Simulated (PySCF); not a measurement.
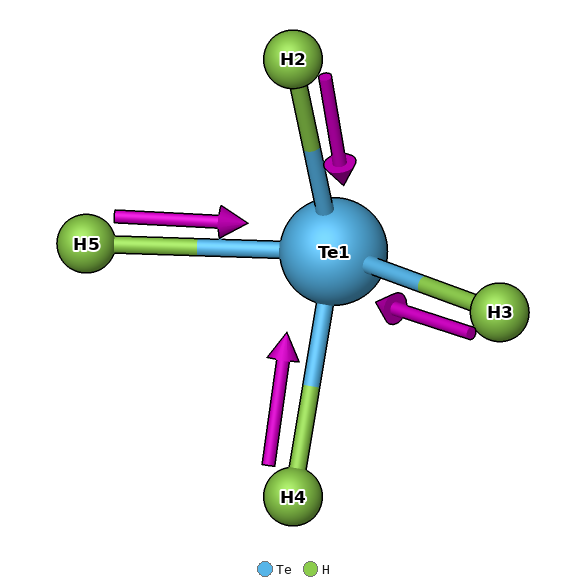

The arrows show one normal mode. Harmonic vibrations computed with RKS-based PBE0, Te x2c-TZVPall, H x2c-TZVPall; spin-free X2C-1e, Gaussian nucleus; density fitting (PySCF 2.14.0) at a stationary point of the same level.

Describe the motion.

Mostly in-phase stretching of 4 Te–H bonds.

At what wavenumber does it lie?

1923 cm⁻¹, symmetry a1 in C4v, infrared intensity 16 km/mol; it is mode 9 of 9 counted from the lowest.

The PySCF run behind this (5 atoms in its input) took 17 s of wall time on 2 threads of Arm Neoverse V2. The host was shared, so the time is rough.
